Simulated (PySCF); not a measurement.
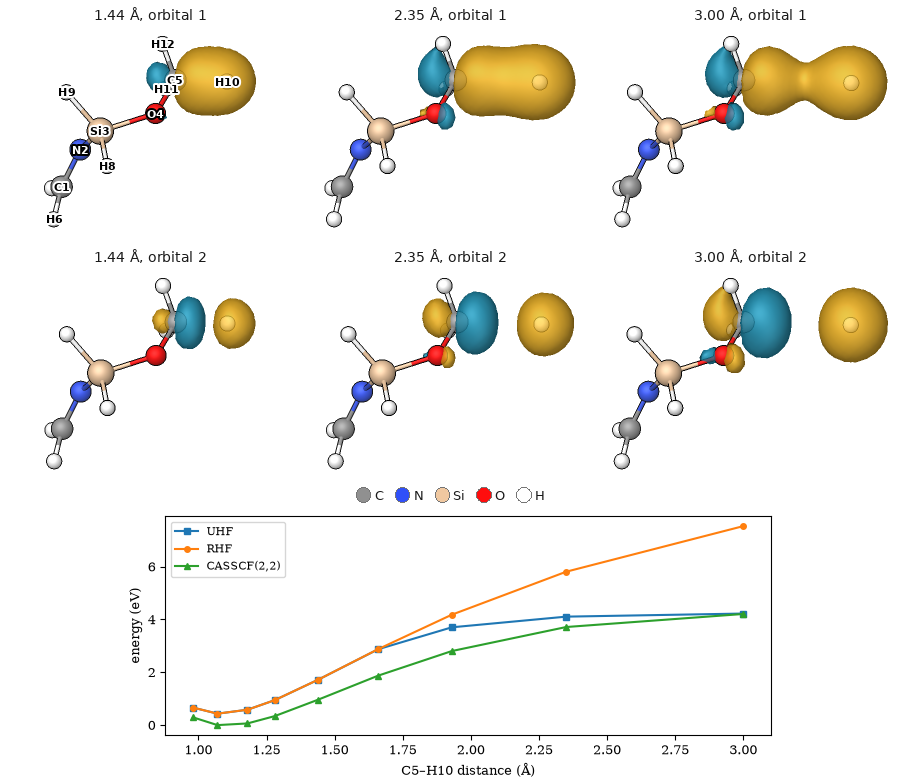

*C2H7NOSi, SMILES `C=N[SiH2]OC`. Rigid stretch of the C5–H10 bond. The two CASSCF(2,2) natural orbitals nearest half filling (orbital 1 the more occupied). Below: energies along the scan, from the lowest point of the three curves.*

Computed with PySCF, 6-31+G* basis, geometry: GFN2-xTB. No frequency check shows the geometry to be a minimum.

Input

```python
import numpy as np
from pyscf import gto, scf, mcscf

mol = gto.M(atom='''
C     -2.37970     0.61863    -0.17277
N     -1.22820     0.41947     0.25666
Si    -0.05868    -0.84739     0.11938
O      1.32886    -0.21262    -0.42359
C      2.05697     0.86706     0.07589
H     -2.93618    -0.07094    -0.81575
H     -2.89966     1.53705     0.09495
H     -0.22007    -1.88540    -0.88833
H      0.00529    -1.32254     1.50276
H      2.86406     1.08277    -0.62635
H      1.42509     1.75099     0.18359
H      2.48584     0.62219     1.05124
''', basis='6-31+g*', charge=0, spin=0, verbose=4)
# stretch the bond between atoms 5 and 10, from long to short, fragments rigid
a, b, move = 4, 9, [9]
xyz = mol.atom_coords(unit='Angstrom')
u = xyz[b] - xyz[a]
r0 = np.linalg.norm(u)
rows, last, dm_u = [], None, None
for r in [3.0, 2.35, 1.93, 1.66, 1.44, 1.28, 1.18, 1.07, 0.98]:
    new = xyz.copy()
    new[move] += u / r0 * (r - r0)
    m = mol.set_geom_(new, unit='Angstrom', inplace=False)
    rhf = scf.RHF(m).density_fit(auxbasis='def2-universal-jkfit').run()
    uhf = scf.UHF(m).density_fit(auxbasis='def2-universal-jkfit').newton()
    if dm_u is None:
        c = rhf.mo_coeff
        h = m.nelectron // 2 - 1
        ca, cb = c.copy(), c.copy()
        ca[:, h], cb[:, h] = (c[:, h] + c[:, h + 1]) / 2**.5, (c[:, h] - c[:, h + 1]) / 2**.5
        dm_u = np.array([x[:, :h + 1] @ x[:, :h + 1].T for x in (ca, cb)])
    uhf.kernel(dm0=dm_u)
    for _ in range(3):
        c, _, stable, _ = uhf.stability(return_status=True)
        if stable:
            break
        uhf.kernel(c, uhf.mo_occ)
    dm_u = uhf.make_rdm1()
    mc = mcscf.CASSCF(rhf, 2, 2)
    mc.natorb = True
    mc.fix_spin_(ss=0)
    guess = mcscf.addons.make_natural_orbitals(uhf)[1] if last is None else mcscf.project_init_guess(mc, last.mo_coeff, last.mol)
    mc.kernel(guess)
    last = mc
    act = slice(mc.ncore, mc.ncore + mc.ncas)
    print('r %.3f  RHF %.6f  UHF %.6f  <S^2> %.3f  CASSCF %.6f  occupations' % (r, rhf.e_tot, uhf.e_tot, uhf.spin_square()[0], mc.e_tot), mc.mo_occ[act].round(4))
    rows.append((new, rhf.e_tot, uhf.e_tot, uhf.spin_square()[0], mc.e_tot, mc.mo_occ[act], mc.mo_coeff[:, act], dm_u[0] - dm_u[1], rhf.converged and uhf.converged and mc.converged))
    np.savez('result.npz', **{k: [row[i] for row in rows] for i, k in enumerate('xyz rhf uhf s2 cas occ c spin ok'.split())})
```

Command:

```sh
OMP_NUM_THREADS=1 python input.py
```

The run took 3.5 min on 1 thread of Intel(R) Xeon(R) Platinum 8488C (Sapphire Rapids), with other jobs on the host, peak memory 0.3 GiB.

> How do the occupations change along the stretch?

1.44 Å: 1.95 and 0.05; 2.35 Å: 1.61 and 0.39; 3.00 Å: 1.29 and 0.71. At the longest distance computed (3.00 Å) they are 1.29 and 0.71, and the effective number of unpaired electrons is 1.7.

> Where does the UHF solution part from RHF?

Between 1.44 Å (⟨S²⟩ = 0, the two coincide) and 1.66 Å (⟨S²⟩ = 0.06); at 3.00 Å ⟨S²⟩ is 0.99 and UHF lies 3.3 eV below RHF.

> How much energy does the stretch cost?

By CASSCF, 4.2 eV from the lowest point of the scan (1.07 Å) to 3.00 Å; RHF gives 7.1 eV from its own lowest point. The fragments aren't relaxed and dynamic correlation is missing, so this isn't a bond dissociation energy.
